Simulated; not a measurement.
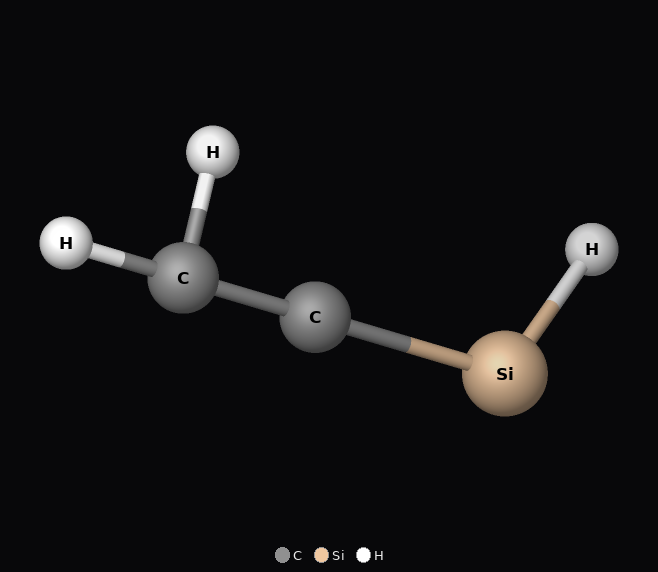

The structure as it stands in the input.

Input:

```yaml
crystal:
  periodic: [false, false, false]
  atoms:
    - {symbol: C, position_ang: [0.325370, -0.373252, -0.185167]}
    - {symbol: C, position_ang: [1.071566, -1.228814, -0.609716]}
    - {symbol: Si, position_ang: [-0.745841, 0.855712, 0.424605]}
    - {symbol: H, position_ang: [1.271572, -1.439156, 0.409771]}
    - {symbol: H, position_ang: [1.732504, -1.986531, -0.985415]}
    - {symbol: H, position_ang: [-1.084566, 0.876539, 1.854704]}
basis:
  gaussian: {orbitals: def2-SVP}
total_charge: 1
hamiltonian: {xc: pbe, dispersion: d4}
relax: {f_tol: 0.03, max_steps: 250}
```

It was started with:

```sh
dft run in.yaml --threads 2 --pin off --events-out ev --progress --plain --max-ram 4352MiB
```

Result (its end):

```
mean field -9978.05378399 eV, -366.6867131937 hartree, gradient 8.6e-6 eV, S^2 0.000000; 1 other end points of the search recorded, 0 dependent functions left out
the calculation of the forces begins
reference -9978.05381198 eV, -366.6867142224 hartree; 14, 14 occupied and 47, 47 virtual orbitals, 686 factors
Total energy: -9978.13668252 eV, -366.6897596587 hartree
Atom 0 at     0.307892    -0.416197     0.156809 Å, force    -0.003846     0.003415     0.002754 eV/Å
Atom 1 at     1.158926    -1.341170    -0.227140 Å, force    -0.002466     0.017401    -0.017829 eV/Å
Atom 2 at    -0.861227     0.923296     0.127987 Å, force     0.007155    -0.009083     0.017606 eV/Å
Atom 3 at     1.659292    -1.993989     0.522138 Å, force     0.003967    -0.010199     0.015227 eV/Å
Atom 4 at     1.420788    -1.515205    -1.294400 Å, force    -0.004694    -0.001275    -0.000497 eV/Å
Atom 5 at    -1.115066     1.047764     1.623389 Å, force    -0.000117    -0.000259    -0.017261 eV/Å
Dipole moment:     0.083471    -0.092613    -0.010093 e Å
```

The run behind this (6 atoms in its input) took 12 s (wall time) on 2 threads of Intel Xeon Platinum 8259CL. The host was shared, and the program was a development build.
